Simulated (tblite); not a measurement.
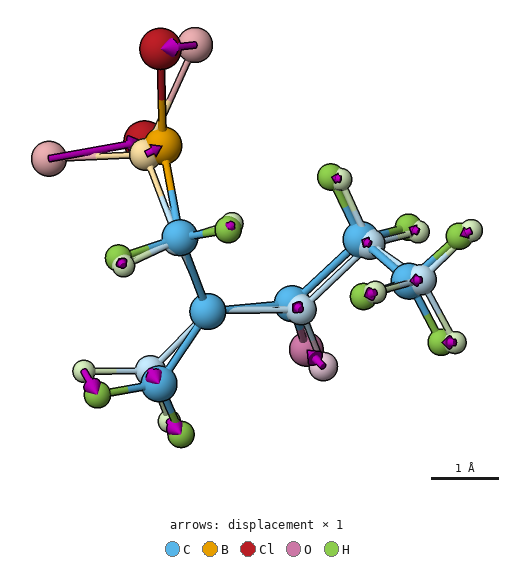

A relaxation of C$_{6}$H$_{9}$BCl$_{2}$O. The starting structure is drawn faded, the final one solid; purple arrows show the displacements, at their true length. The two geometries are superimposed by the best rigid fit.

The picture is a ball-and-stick view, seen at a tilt.

Level of theory: GFN2-xTB geometry optimisation, gas phase (tblite 0.8.0). 

> Which element moves most?

Chlorine: up to 1.57 Å, against 0.61 Å for hydrogen.

> What happened in the run?

The atom that moves furthest after the best rigid fit is a Cl atom (1.57 Å). Largest moves by element: Cl 1.57 Å, H 0.61 Å, O 0.46 Å, C 0.38 Å, B 0.30 Å. Among the contacts that change: B–Cl 1.860 → 1.721 Å, C–O 1.253 → 1.209 Å, C–H 1.116 → 1.091 Å, C–C 1.527 → 1.507 Å. Bond angles that change, for instance: C–C–C 122.7° → 117.4°, C–C–C 117.9° → 122.5°, O–C–C 117.8° → 121.3°. Among other motions, groups turn about B–C by about 40°, C–C by about 25°. The energy falls by 12.0 kcal/mol in 150 geometry steps. The run took 1.6 s on 1 thread of Arm Neoverse V1 (shared host).
